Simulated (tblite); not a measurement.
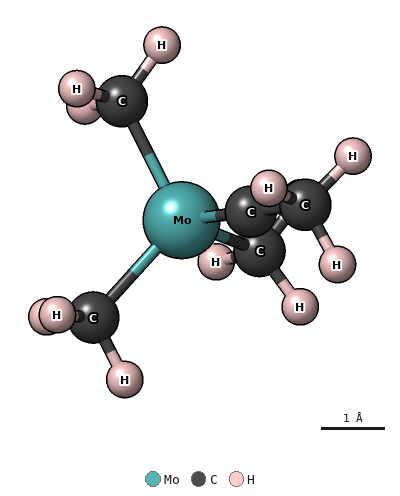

*The structure (ball-and-stick view, seen at a tilt). Sticks mark near contacts.*

Bond lengths as drawn: C–C 1.45 Å, C–H 1.09 to 1.11 Å and C–Mo 1.84 to 2.13 Å.

Run report: C5H12Mo, dissociation calculation

The run: dissociation calculation of C5H12Mo (Mo(CMe)Me3), SMILES C[C]#[Mo]([CH3])([CH3])[CH3]. Method and program: GFN1-xTB, U-SCC, GBSA solvent acetone (tblite 0.8.0).

The geometry comes from this level: GFN2-xTB.

Input file (calc.py)
```python
import json
import numpy as np
from tblite.interface import Calculator
from tblite.interface import symbols_to_numbers

symbols = list(map(str, np.loadtxt("input.xyz", skiprows=2, usecols=0, dtype=str, ndmin=1)))
numbers = np.array(symbols_to_numbers(symbols))
positions = np.loadtxt("input.xyz", skiprows=2, usecols=(1, 2, 3), ndmin=2) / 0.5291772

def run(atoms, charge, uhf):
    calc = Calculator("GFN1-xTB", numbers[atoms], positions[atoms], charge=charge, uhf=uhf)
    calc.set("verbosity", 0)
    calc.add("spin-polarization", 1.0)
    calc.add("gbsa-solvation", "acetone")
    return calc.singlepoint()

wfn = run(list(range(len(numbers))), 0, 0)
a, b = [0, 1, 2, 3, 4, 5, 6, 7, 8, 9, 10, 12, 13, 14, 15, 16, 17], [11]  # atoms on either side of the bond
channels = [[0, 1, 0, 1], [1, 0, -1, 0]]  # charge and unpaired electrons of a, then of b
print(f"whole molecule: E = {wfn.get('energy'):.8f} Eh")
print("fragment a:", " ".join(symbols[i] for i in a), "  fragment b:", " ".join(symbols[i] for i in b))
de = []
for qa, na, qb, nb in channels:
    ea, eb = run(a, qa, na).get("energy"), run(b, qb, nb).get("energy")
    de.append(float(ea + eb - wfn.get("energy")))
    print(f"a({qa:+d}, {na}) + b({qb:+d}, {nb}): E(a) = {ea:.6f}, E(b) = {eb:.6f} Eh, snapping energy {de[-1] * 627.5095:.3f} kcal/mol")
out = {k: np.asarray(wfn.get(k)).tolist() for k in ("energy", "gradient", "charges", "dipole", "orbital-energies", "orbital-occupations")}
out.update(symbols=symbols, positions=(positions * 0.529177210903).tolist(), snap=de)
json.dump(out, open("results.json", "w"))
```

File input.xyz
```
18
Mo(CMe)Me3
Mo     0.002820     0.002380    -0.402530
C      0.001340    -0.004730     1.437990
C     -0.000250    -0.011770     2.885400
H      0.530980     0.860470     3.274540
H     -1.023650     0.010020     3.268750
H      0.490210    -0.911480     3.266440
C      2.037090    -0.019470    -1.024730
H      2.017710    -0.105360    -2.132620
H      2.684670    -0.823690    -0.647390
H      2.540680     0.931930    -0.779330
C     -0.997590     1.778600    -1.012610
H     -0.879330     1.839030    -2.116260
H     -0.667620     2.740300    -0.595530
H     -2.079320     1.698020    -0.803110
C     -1.035810    -1.744470    -1.033040
H     -2.053290    -1.905680    -0.649210
H     -0.461110    -2.657090    -0.796670
H     -1.107540    -1.677000    -2.140070
```

Hardware: 1 thread of Intel Xeon @ 2.50GHz (Skylake/Cascade Lake), 189 GiB of memory available, shared host.

Run as:
```bash
python calc.py
```

The program's output
```
whole molecule: E = -18.98640048 Eh
fragment a: Mo C C H H H C H H H C H H C H H H   fragment b: H
a(+0, 1) + b(+0, 1): E(a) = -18.372980, E(b) = -0.436508 Eh, snapping energy 111.014 kcal/mol
a(+1, 0) + b(-1, 0): E(a) = -17.966287, E(b) = -0.735997 Eh, snapping energy 178.286 kcal/mol
```

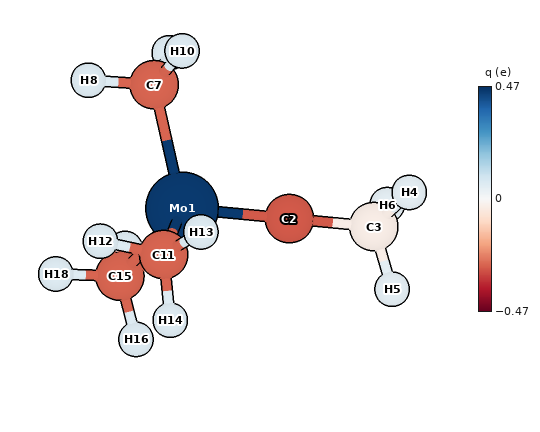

*Mulliken charges, as the colour of each atom (ball-and-stick view, seen at a tilt; atoms are numbered from 1 in the order of the input).*

By element: Mo +0.45, C −0.29 to −0.03 and H +0.05 to +0.06 e.

Summary

```json
{"quantity": "outcome", "value": "converged"}
{"quantity": "total energy", "value": "−18.986400 hartree"}
{"quantity": "basis functions", "value": "53"}
{"quantity": "largest force", "value": "0.608 eV/Å"}
{"quantity": "HOMO", "value": "−10.61 eV"}
{"quantity": "LUMO", "value": "−8.36 eV"}
{"quantity": "dipole moment", "value": "4.26 D"}
{"quantity": "wall time", "value": "0.54 s"}
{"quantity": "peak memory", "value": "0.069 GiB"}
```
